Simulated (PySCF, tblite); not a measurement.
# C6H8BrFSi: geometry, infrared bands and NMR shifts

Aim: predict the infrared bands and NMR shifts of C6H8BrFSi (`FC1=C[Si@H](CBr)CC=C1`).

Computed with tblite 0.8.0 and PySCF 2.14.0, with density-fitted response routines of our own, on a single molecule in the gas phase. Atoms count from 0, in the outputs and in this text.

## 1. Starting geometry

17 atoms, charge 0, multiplicity 1; geometry from: force field or distance geometry start.

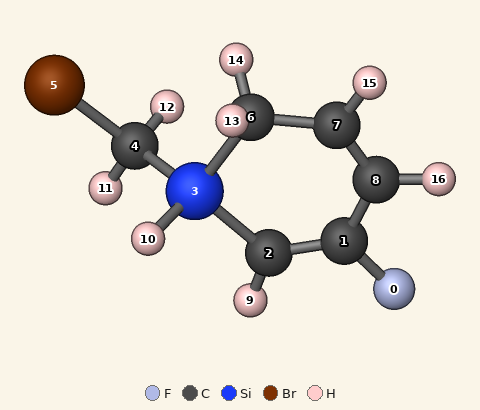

The starting geometry (fluorine light blue, carbon dark grey, silicon blue, bromine brown, hydrogen pink), atoms numbered.

## 2. Optimising the geometry with GFN2-xTB

Job settings and geometry (Å):

```
{"job": {"kind": "relax", "xc": "GFN2-xTB", "basis": "xTB"}, "charge": 0, "multiplicity": 1}
F     -2.525900    -2.075300    -0.810700
C     -1.650900    -1.086000    -0.552800
C     -0.350300    -1.307100    -0.841700
Si     0.946500    -0.030100    -0.533400
C      2.248500    -0.673600     0.618400
Br     3.637700     0.670500     0.851000
C     -0.004400     1.425300     0.226200
C     -1.487000     1.216000     0.395000
C     -2.184800     0.108300     0.052400
H     -0.047100    -2.236000    -1.292100
H      1.523700     0.359900    -1.836300
H      2.751600    -1.561400     0.220500
H      1.864000    -0.896400     1.620700
H      0.161900     2.301100    -0.405400
H      0.415400     1.656300     1.216900
H     -2.042200     2.047900     0.838900
H     -3.263700     0.092600     0.222600
```

Run with:

```console
> OMP_NUM_THREADS=1 python probes_run.py task.json out
```

The driver reads the jobs from task.json and runs them one after another.

Output:

```text
step      E/eV     max force
  0    -745.92295    1.548
  1    -745.98429    0.826
  2    -746.00425    0.351
  3    -746.01875    0.316
  4    -746.03438    0.309
  5    -746.04224    0.265
  6    -746.04933    0.218
  7    -746.05237    0.141
  8    -746.05391    0.077
  9    -746.05478    0.062
 10    -746.05532    0.055
 11    -746.05574    0.064
 12    -746.05609    0.041
 13    -746.05637    0.035
 14    -746.05658    0.037
 15    -746.05675    0.041
 16    -746.05691    0.034
 17    -746.05706    0.040
 18    -746.05719    0.037
 19    -746.05732    0.040
 20    -746.05743    0.035
 21    -746.05752    0.021
 22    -746.05758    0.024
 23    -746.05764    0.026
 24    -746.05769    0.022
 25    -746.05774    0.020
 26    -746.05780    0.021
 27    -746.05786    0.026
 28    -746.05793    0.032
 29    -746.05802    0.029
 30    -746.05813    0.026
 31    -746.05825    0.028
 32    -746.05836    0.026
 33    -746.05847    0.028
 34    -746.05859    0.025
 35    -746.05872    0.025
 36    -746.05885    0.024
 37    -746.05899    0.029
 38    -746.05913    0.029
 39    -746.05925    0.025
 40    -746.05934    0.025
 41    -746.05943    0.026
 42    -746.05953    0.028
 43    -746.05966    0.038
 44    -746.05979    0.033
 45    -746.05987    0.016
 46    -746.05991    0.018
 47    -746.05995    0.022
 48    -746.06001    0.027
 49    -746.06007    0.021
 50    -746.06012    0.016
 51    -746.06016    0.014
 52    -746.06020    0.021
 53    -746.06025    0.021
 54    -746.06028    0.013
 55    -746.06031    0.012
 56    -746.06033    0.012
 57    -746.06037    0.018
 58    -746.06042    0.022
 59    -746.06048    0.018
 60    -746.06053    0.021
 61    -746.06059    0.022
 62    -746.06065    0.024
 63    -746.06071    0.023
 64    -746.06077    0.015
 65    -746.06080    0.012
 66    -746.06083    0.012
 67    -746.06086    0.016
 68    -746.06088    0.013
 69    -746.06091    0.011
 70    -746.06092    0.012
 71    -746.06095    0.017
 72    -746.06100    0.021
 73    -746.06106    0.022
 74    -746.06113    0.016
 75    -746.06118    0.012
 76    -746.06120    0.010
 77    -746.06122    0.010
```

Hardware: 1 thread of Arm Neoverse N1, shared host.

Relaxation path: (not every step is listed)

| step | energy from step 0 (eV) | largest force (eV/Å) |
| --- | --- | --- |
| 0 | 0.0000 | 1.5476 |
| 1 | -0.0613 | 0.8261 |
| 2 | -0.0813 | 0.3508 |
| 3 | -0.0958 | 0.3156 |
| 4 | -0.1114 | 0.3085 |
| 5 | -0.1193 | 0.2648 |
| 6 | -0.1264 | 0.2181 |
| 7 | -0.1294 | 0.1414 |
| 8 | -0.1310 | 0.0774 |
| 14 | -0.1336 | 0.0374 |
| 20 | -0.1345 | 0.0354 |
| 26 | -0.1349 | 0.0206 |
| 32 | -0.1354 | 0.0258 |
| 38 | -0.1362 | 0.0289 |
| 44 | -0.1368 | 0.0326 |
| 50 | -0.1372 | 0.0160 |
| 56 | -0.1374 | 0.0121 |
| 62 | -0.1377 | 0.0238 |
| 68 | -0.1379 | 0.0132 |
| 72 | -0.1381 | 0.0212 |
| 73 | -0.1381 | 0.0223 |
| 74 | -0.1382 | 0.0157 |
| 75 | -0.1382 | 0.0124 |
| 76 | -0.1382 | 0.0100 |
| 77 | -0.1383 | 0.0095 |

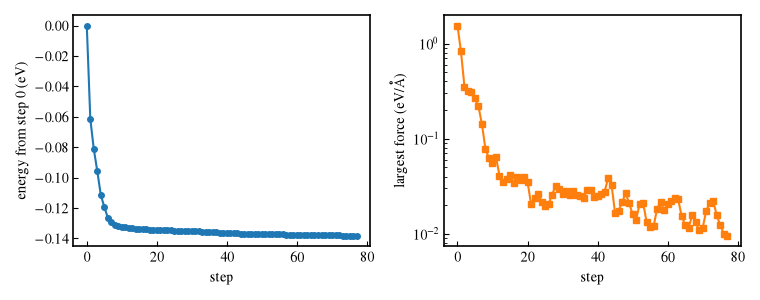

Energy and force, step by step.

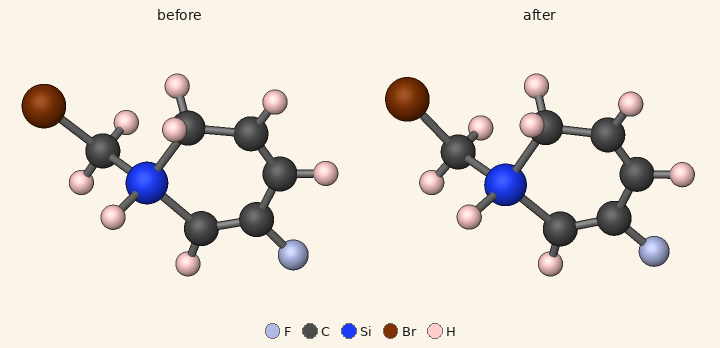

The geometry before (left) and after (right).

Distances of close pairs at the start and the end, largest changes first:

| bond | before (Å) | after (Å) | change (Å) |
| --- | --- | --- | --- |
| Si3–C4 | 1.854 | 1.916 | +0.062 |
| C7–C8 | 1.353 | 1.333 | -0.020 |
| C1–C2 | 1.351 | 1.334 | -0.017 |
| C6–C7 | 1.507 | 1.490 | -0.017 |
| C2–Si3 | 1.846 | 1.862 | +0.017 |
| F0–C1 | 1.346 | 1.357 | +0.011 |
| C7–H15 | 1.094 | 1.083 | -0.011 |
| C8–H16 | 1.092 | 1.082 | -0.011 |

The next job starts from the end point, and lists it.

## 3. Harmonic vibrations with GFN2-xTB

Job settings and geometry (Å):

```
{"job": {"kind": "ir", "xc": "GFN2-xTB", "basis": "xTB"}, "charge": 0, "multiplicity": 1}
F     -2.594899    -2.030783    -0.733067
C     -1.644292    -1.085118    -0.523857
C     -0.374308    -1.368896    -0.815367
Si     0.914440    -0.045128    -0.579438
C      2.296423    -0.684444     0.583017
Br     3.508126     0.796660     0.974310
C     -0.001508     1.406537     0.245475
C     -1.476715     1.223844     0.350648
C     -2.179959     0.142311     0.014722
H     -0.147685    -2.345099    -1.215082
H      1.556813     0.358591    -1.840142
H      2.905561    -1.460279     0.128850
H      1.934850    -1.041083     1.544200
H      0.179862     2.333969    -0.303117
H      0.382170     1.600388     1.252043
H     -2.012897     2.073063     0.756390
H     -3.252981     0.137497     0.150506
```

Output:

```text
mode    cm-1     km/mol
  1      18.5      0.68
  2      40.0      6.86
  3      64.1      4.95
  4     121.5      0.33
  5     170.0      0.44
  6     231.9      5.55
  7     281.0      2.38
  8     314.7      4.99
  9     384.9      7.68
 10     406.7     17.44
 11     536.0      2.78
 12     567.2     21.46
 13     602.1     52.47
 14     626.5      7.66
 15     633.6     76.12
 16     708.1     38.51
 17     729.1     93.17
 18     735.6    189.70
 19     771.6     49.67
 20     774.4     33.14
 21     827.3     72.93
 22     837.0     22.95
 23     928.6      7.05
 24     930.8      1.49
 25    1027.4     26.34
 26    1073.7      7.85
 27    1091.6     92.07
 28    1114.5      8.80
 29    1168.4      5.25
 30    1209.9      8.96
 31    1247.8     76.80
 32    1292.2     31.12
 33    1378.8     11.77
 34    1425.0      8.32
 35    1434.2     25.08
 36    1624.3    115.83
 37    1686.6    114.91
 38    2212.0    257.83
 39    2933.3     16.21
 40    2968.2     13.87
 41    3007.0      6.42
 42    3020.7      5.33
 43    3043.5     25.04
 44    3080.4     26.70
 45    3087.3      9.57
```

The strongest bands and the atoms that carry them (share of the mass-weighted mode):

| cm⁻¹ | km/mol | atoms |
| --- | --- | --- |
| 634 | 76.1 | H10 54 %, H11 15 % |
| 729 | 93.2 | H12 23 %, C4 21 %, H10 20 %, H11 17 % |
| 736 | 189.7 | C6 18 %, Si3 15 %, C4 13 % |
| 1092 | 92.1 | C1 38 %, H9 24 %, F0 17 % |
| 1248 | 76.8 | H9 37 %, C1 26 %, C2 15 %, H15 11 % |
| 1624 | 115.8 | C1 48 %, C2 32 %, C8 11 % |
| 1687 | 114.9 | C7 41 %, C8 37 % |
| 2212 | 257.8 | H10 97 % |

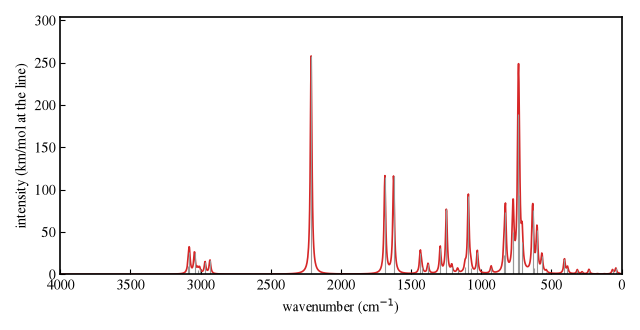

The infrared spectrum from these modes, unscaled. Lines are broadened to a width of 14 cm⁻¹ (Lorentzian).

## 4. Shielding tensors: PBE0/pcSseg-1

Settings changed since step 3:

```diff
@@ -1,2 +1,2 @@
-{"job": {"kind": "ir", "xc": "GFN2-xTB", "basis": "xTB"}, "charge": 0, "multiplicity": 1}
+{"job": {"kind": "nmr", "xc": "PBE0", "basis": "pcSseg-1"}, "charge": 0, "multiplicity": 1}
 F     -2.594899    -2.030783    -0.733067
```

Level: GIAO PBE0/pcSseg-1 NMR shielding, non-relativistic, gas phase.

Output:

```text
coarse grid: 69904 points
cycle   1  E = -3195.7386074907  dE = -4.206e-02  |g| = 8.771e-01  |ddm| = 4.016e+00
cycle   2  E = -3195.7125741771  dE =  2.603e-02  |g| = 7.784e-01  |ddm| = 9.368e-01
cycle   3  E = -3195.8015481099  dE = -8.897e-02  |g| = 2.303e-01  |ddm| = 6.472e-01
cycle   4  E = -3195.8118247823  dE = -1.028e-02  |g| = 7.194e-02  |ddm| = 2.187e-01
cycle   5  E = -3195.8130808823  dE = -1.256e-03  |g| = 1.811e-02  |ddm| = 7.724e-02
cycle   6  E = -3195.8131377019  dE = -5.682e-05  |g| = 4.794e-03  |ddm| = 1.744e-02
cycle   7  E = -3195.8131423183  dE = -4.616e-06  |g| = 1.056e-03  |ddm| = 5.258e-03
final grid: 146832 points
cycle   8  E = -3195.8131819674  dE =  1.030e-07  |g| = 1.417e-03  |ddm| = 3.190e-03
cycle   9  E = -3195.8131815504  dE =  4.170e-07  |g| = 2.055e-03  |ddm| = 3.190e-03
cycle  10  E = -3195.8131824067  dE = -8.563e-07  |g| = 2.027e-04  |ddm| = 1.857e-03
cycle  11  E = -3195.8131824153  dE = -8.643e-09  |g| = 3.177e-05  |ddm| = 1.992e-04
cycle  12  E = -3195.8131824155  dE = -2.146e-10  |g| = 1.124e-05  |ddm| = 3.553e-05
converged SCF energy = -3195.8131824155

GIAO shielding tensors (ppm)
atom      isotropic    diamagn.    paramagn.     s11        s22        s33       span
  0 F      227.500     476.829    -249.328    118.141    281.459    282.900    164.759
  1 C        9.619     251.061    -241.442    -99.370     57.132     71.095    170.465
  2 C       92.978     267.034    -174.056      1.756    105.429    171.750    169.994
  3 Si     375.541     880.477    -504.935    352.490    377.082    397.052     44.562
  4 C      161.049     252.338     -91.289    141.393    151.374    190.379     48.986
  5 Br    2511.924    3121.716    -609.792   2195.332   2297.223   3043.217    847.885
  6 C      174.405     255.751     -81.347    146.949    184.210    192.056     45.107
  7 C       40.991     256.402    -215.412    -75.025     38.794    159.203    234.229
  8 C       59.313     256.460    -197.147    -41.814     72.937    146.816    188.630
  9 H       26.592      30.281      -3.690     24.110     26.521     29.144      5.034
 10 H       26.746      28.625      -1.880     23.205     25.568     31.463      8.259
 11 H       28.875      29.134      -0.260     21.456     28.089     37.078     15.622
 12 H       28.977      30.835      -1.857     22.595     27.674     36.663     14.069
 13 H       29.729      30.145      -0.416     24.708     28.786     35.693     10.985
 14 H       29.766      31.230      -1.464     23.706     30.279     35.314     11.607
 15 H       25.133      29.678      -4.545     22.147     24.732     28.521      6.374
 16 H       25.793      28.899      -3.106     23.516     25.414     28.449      4.933
```

Run time: 91 s. Hardware: 1 thread of Arm Neoverse N1, shared host; peak memory 0.99 GiB.

The references, computed at this level on geometries of the same kind, shield at (ppm): ¹H TMS 31.72, ¹³C TMS 186.9, ²⁹Si TMS 349.2, ¹⁹F CFCl3 170.9, ⁷⁹Br HBr 2622. Their shielding less the atom's gives the shift. The references are single molecules in the gas phase, so shifts against H2O, NH3, PH3, H3PO4 or CFCl3 are not on the usual liquid scales and can be off by tens of ppm.

| atoms | environment | σ (ppm) | δ (ppm) | δ scaled to CDCl3 |
| --- | --- | --- | --- | --- |
| C1 | fully substituted alkene carbon | 9.6 | 177.3 | 171.1 |
| C7 | alkene CH | 41.0 | 145.9 | 140.5 |
| C8 | alkene CH | 59.3 | 127.6 | 122.6 |
| C2 | alkene CH | 93.0 | 93.9 | 89.8 |
| C4 | sp3 CH2 bonded to Br and Si | 161.0 | 25.9 | 8.5 |
| C6 | allylic sp3 CH2 bonded to Si | 174.4 | 12.5 | 10.3 |
| H15 | hydrogen on an alkene CH | 25.13 | 6.58 | 6.31 |
| H16 | hydrogen on an alkene CH | 25.79 | 5.92 | 5.69 |
| H9 | hydrogen on an alkene CH | 26.59 | 5.13 | 4.94 |
| H10 | hydrogen on a silicon bonded to 3 C, in a 6-membered ring | 26.75 | 4.97 | – |
| H11 | hydrogen on an sp3 CH2 bonded to Br and Si | 28.87 | 2.84 | 2.79 |
| H12 | hydrogen on an sp3 CH2 bonded to Br and Si | 28.98 | 2.74 | 2.69 |
| H13 | hydrogen on an allylic sp3 CH2 bonded to Si | 29.73 | 1.99 | 1.98 |
| H14 | hydrogen on an allylic sp3 CH2 bonded to Si | 29.77 | 1.95 | 1.94 |
| F0 | vinylic fluorine | 227.5 | -56.6 | – |
| Si3 | silicon bonded to 3 C, H, in a 6-membered ring | 375.5 | -26.4 | – |
| Br5 | bromine bonded to C | 2512 | 110 | – |

The scaled column applies a straight-line fit of computed shieldings to shifts measured in CDCl3, with any fitted terms for Cl, Br or S neighbours, and one for carbons that bear F (root-mean-square error 0.16 ppm for H, 1.9 ppm for C).

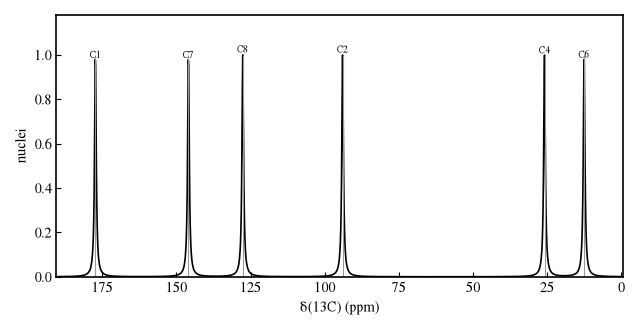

¹³C lines at the computed shifts, without couplings. Lines are broadened to a width of 0.66 ppm (Lorentzian).

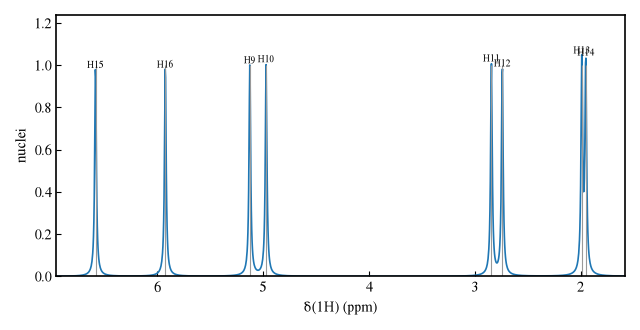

¹H lines at the computed shifts, without couplings. Lines are broadened to a width of 0.02 ppm (Lorentzian).

The run also stored atomic charges by several schemes (e):

| atoms | Mulliken | IAO | Hirshfeld | ESP fit |
| --- | --- | --- | --- | --- |
| F0 | -0.28 | -0.28 | -0.09 | -0.23 |
| C1 | 0.30 | 0.32 | 0.09 | 0.62 |
| C2 | -0.48 | -0.52 | -0.19 | -0.77 |
| Si3 | 0.99 | 0.93 | 0.36 | 0.92 |
| C4 | -0.49 | -0.58 | -0.14 | -0.78 |
| Br5 | -0.19 | -0.06 | -0.05 | -0.09 |
| C6 | -0.52 | -0.56 | -0.16 | -0.47 |
| C7 | -0.10 | -0.10 | -0.02 | 0.15 |
| C8 | -0.22 | -0.21 | -0.07 | -0.56 |

Hirshfeld charges:

F0 -0.09; C1 0.09; C2 -0.19; Si3 0.36; C4 -0.14; Br5 -0.05; C6 -0.16; C7 -0.02; C8 -0.07; H9 0.05; H10 -0.08; H11 0.05; H12 0.05; H13 0.05; H14 0.05; H15 0.05; H16 0.05

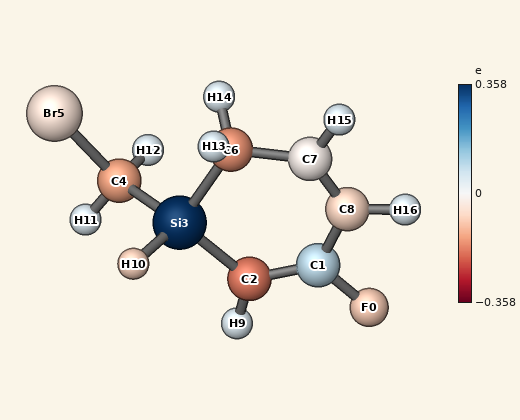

Hirshfeld charges, as colours on the atoms.

Mayer bond orders: F0–C1 0.91, C1–C2 1.83, C2–Si3 0.88, Si3–C4 0.84, C4–Br5 0.98, Si3–C6 0.87, C6–C7 1.07, C7–C8 1.84, C8–C1 1.12.

Ring of atoms C1, C2, Si3, C6, C7, C8: NICS(0) 1.0, NICS(1) -0.6, NICS(1)zz 4.4 ppm (means of both faces).

## 5. Results

```
                                 quantity                                               value
strongest single infrared mode (GFN2-xTB)                               2212 cm⁻¹, 258 km/mol
             zero-point energy (GFN2-xTB)                                       74.9 kcal/mol
   ¹³C shifts against TMS (PBE0/pcSseg-1)           177.3, 145.9, 127.6, 93.9, 25.9, 12.5 ppm
    ¹H shifts against TMS (PBE0/pcSseg-1)  6.58, 5.92, 5.13, 4.97, 2.84, 2.74, 1.99, 1.95 ppm
 ¹⁹F shifts against CFCl3 (PBE0/pcSseg-1)                                           -56.6 ppm
  ²⁹Si shifts against TMS (PBE0/pcSseg-1)                                           -26.4 ppm
  ⁷⁹Br shifts against HBr (PBE0/pcSseg-1)                                             110 ppm
```

The optimisation took 77 steps and gained 0.138 eV; among the close pairs (by a distance rule), Si3–C4 changed most, from 1.854 to 1.916 Å. No mode is imaginary among the 45: a minimum at this level. The strongest single mode, at 2212 cm⁻¹, moves mainly H10. GFN2-xTB is a fitted tight-binding method: band positions and strengths are rough. Its intensities can rank the bands wrongly. C4 stands next to heavy halogen, whose spin-orbit shielding this run leaves out, so the computed shift lies too far downfield, most of all for carbon beside Br or I. At PBE0/pcSseg-1: The widest tensor belongs to Br5: span 848 ppm, with a paramagnetic part of -610 ppm. Spin-orbit coupling is left out, which matters for shieldings and couplings at and beside the heavy atoms.
